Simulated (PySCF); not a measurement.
# CH₁₂SSi₄: what the fields show

The calculation's input:

```
{"job": {"kind": "uv", "xc": "PBE0", "basis": "def2-SVPD", "ip": true, "dynamic": false}, "charge": 0, "multiplicity": 1}
Si     3.037699    -0.714932     0.010264
S      1.680954     0.406964     1.244034
Si    -0.158452    -0.507518     0.567624
C     -1.516580     0.779263     0.571999
Si    -3.052258     0.135526    -0.319984
Si    -0.936443     2.417309    -0.179476
H      2.826604    -2.183180     0.188858
H      4.410560    -0.344403     0.455265
H      2.857730    -0.375614    -1.431840
H      0.059612    -1.012434    -0.824950
H     -0.508628    -1.662883     1.445436
H     -1.799894     0.969793     1.623593
H     -3.316858    -1.293523     0.038831
H     -2.841092     0.216134    -1.797875
H     -4.246191     0.954645     0.046392
H     -2.130882     3.235844    -0.562530
H     -0.115048     3.195761     0.791005
H     -0.142035     2.144038    -1.415028
```

Command:

```sh
OMP_NUM_THREADS=1 python probes_run.py task.json out
```

Geometry: PBE0-D3(BJ)/def2-SVP.

All numbers below come from PBE0/def2-SVPD, SCF density, gas phase in PySCF 2.14.0.

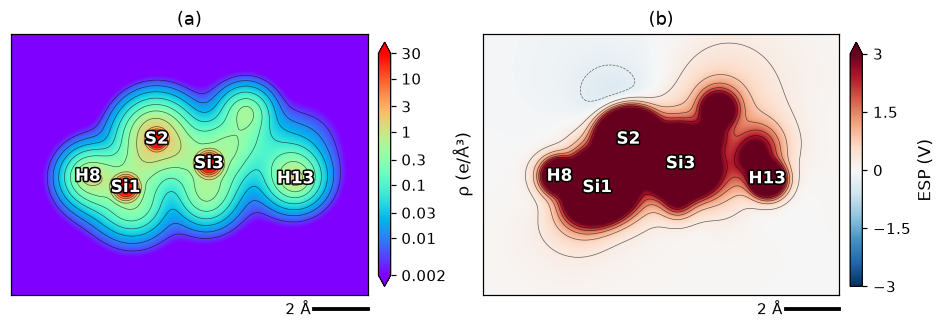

Figure 1. (a) total electron density; (b) electrostatic potential on the plane of atoms Si1, S2 and Si3.

Question: Read the bonding off the picture.

Answer: The plane passes through Si, S and H nuclei.
Si–S (2.15 Å): ρ at the midpoint is about 0.78 e/Å³.
Si–H (1.49 Å): ρ at the midpoint is about 0.78 e/Å³.
In this plane, outside the dense part of the molecule, the potential is most negative (−0.4 V) near S2.

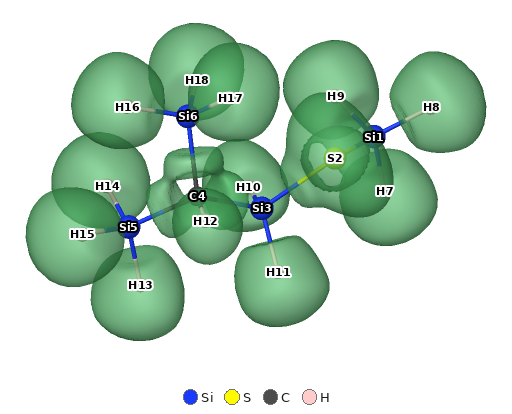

Figure 2. Isosurface of the electron localisation function at 0.75 (green), seen at a tilt. Only the valence region is drawn (cores and ρ < 0.01 e/Å³ removed).

Question: What do the ELF domains correspond to?

Answer: The ELF exceeds this value in twelve regions around hydrogen nuclei, one region on C in which the atom's valence shell and bonds are merged and one region on S in which the atom's valence shell and bonds are merged. Along the contacts the grid gives the following. C–Si (1.87 Å): the ELF peaks at about 0.95 between the atoms (localised, covalent bonding). Si–S (2.15 Å): the ELF peaks at about 0.90 between the atoms (a covalent bond).

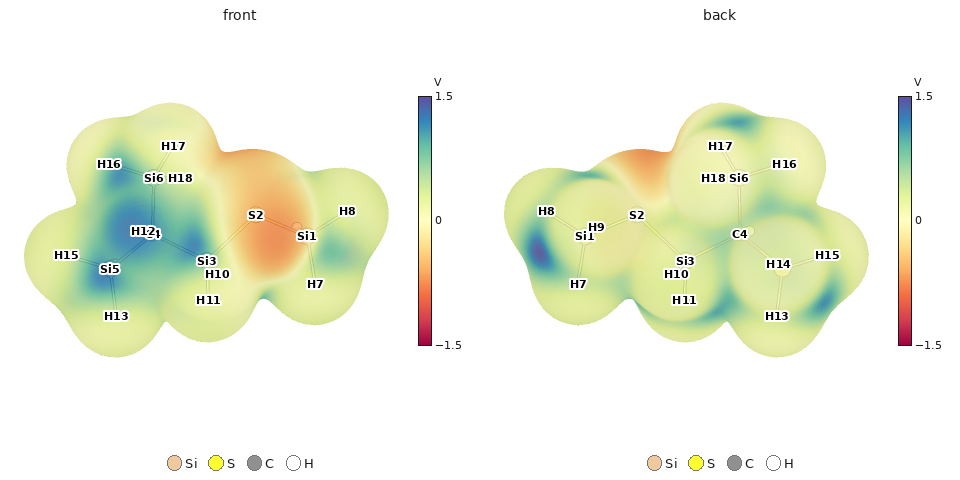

Figure 3. The electrostatic potential painted on the density surface at 0.002 e/bohr³, seen from the front and from behind; red is negative and blue positive.

Question: Describe the electrostatic potential map.

Answer: The most negative region (about −0.7 V) lies over S2, the most positive (about +1.3 V) over Si1, Si3, Si5 and H12.

Question: How polar is the molecule by this calculation?

Answer: Its dipole moment is 0.63 D.

The TDDFT PBE0/def2-SVPD run behind this (18 atoms in its input) took 1.7 min of wall time on one thread of Arm Neoverse V1, with a peak memory of 1.1 GiB. The host was shared, so the time is rough.
